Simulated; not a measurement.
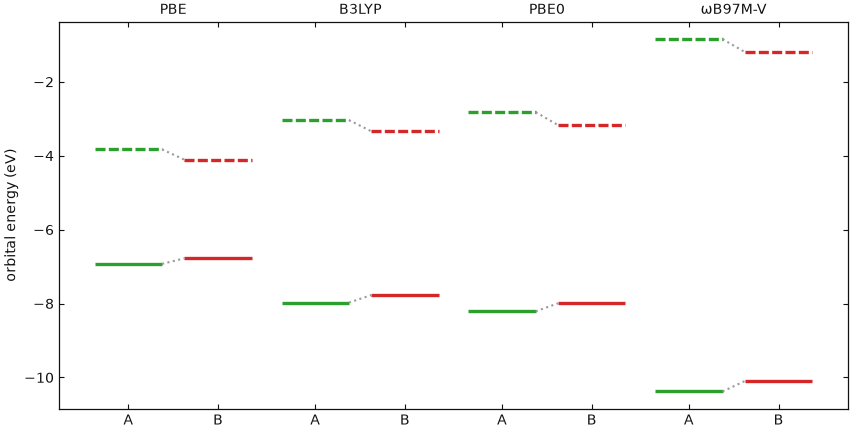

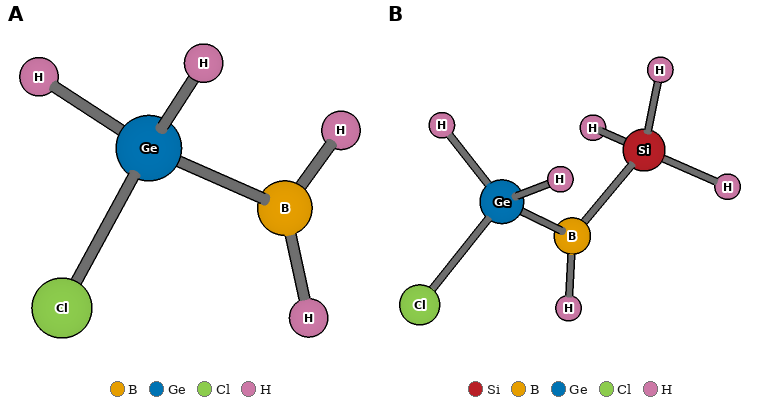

One change: A, BGeH₄Cl (SMILES [BH2][GeH2][Cl]), becomes B, BGeSiH₆Cl (SMILES [SiH3][BH][GeH2][Cl]). H on B is replaced by SiH₃. HOMO (solid) and LUMO (dashed) computed in def2-TZVPP at PBE0-D4/def2-TZVP geometries, both minima by their frequencies, gas phase.

Question: What does the change do to HOMO and LUMO?

Answer: PBE: the HOMO rises by 0.15 eV, the LUMO falls by 0.28 eV, and the separation goes from 3.10 to 2.67 eV. B3LYP: the HOMO rises by 0.20 eV, the LUMO falls by 0.31 eV, and the separation goes from 4.94 to 4.43 eV. PBE0: the HOMO rises by 0.22 eV, the LUMO falls by 0.35 eV, and the separation goes from 5.39 to 4.82 eV. ωB97M-V: the HOMO rises by 0.28 eV, the LUMO falls by 0.35 eV, and the separation goes from 9.53 to 8.90 eV.

Question: Do the functionals agree on the effect?

Answer: They agree on the direction for both levels; the HOMO shift lies between 0.15 and 0.28 eV and the LUMO shift between −0.35 and −0.28 eV, while the separations themselves differ by up to 6.4 eV between functionals.

Known limits of this run: one conformer of each flexible molecule.
